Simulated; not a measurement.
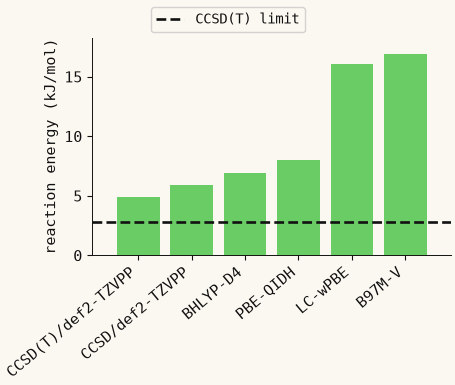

Electronic reaction energy of GaHF₂ ([F][GaH][F]) + SiH₄O (O[SiH3]) → GaSiH₄OF ([F][GaH][O][SiH3]) + HF (F) (SMILES in brackets) at several levels (functionals in def2-TZVPP unless a basis is named), isolated molecules at PBE0-D4 triple-zeta geometries, minima by their frequencies, no zero-point or thermal terms. The line is frozen-core CCSD(T) at the basis limit (MP2 extrapolated from triple and quadruple zeta, plus CCSD(T) less MP2 in a smaller set). PBE-QIDH holds a correlation term that converges slowly with the basis, so part of the distance to the limit is basis error. No dispersion term is added to PBE-QIDH and LC-wPBE. The distance of CCSD(T)/def2-TZVPP and CCSD/def2-TZVPP to the limit includes basis error.

**What range do the values span, the line included?**

From 2.8 kJ/mol (CCSD(T) limit) to 16.9 kJ/mol (B97M-V).

**Give the values.**

```tsv
level	kJ/mol	less CCSD(T) limit
CCSD(T)/def2-TZVPP	4.9	2.1
CCSD/def2-TZVPP	5.9	3.1
BHLYP-D4	6.9	4.1
PBE-QIDH	8.0	5.2
LC-wPBE	16.0	13.2
B97M-V	16.9	14.1
CCSD(T) limit	2.8	0.0
```

Note: no scalar relativity up to krypton; outer-core shells are correlated without core-valence functions, which makes the correlated values less sure; one conformer of each flexible molecule.
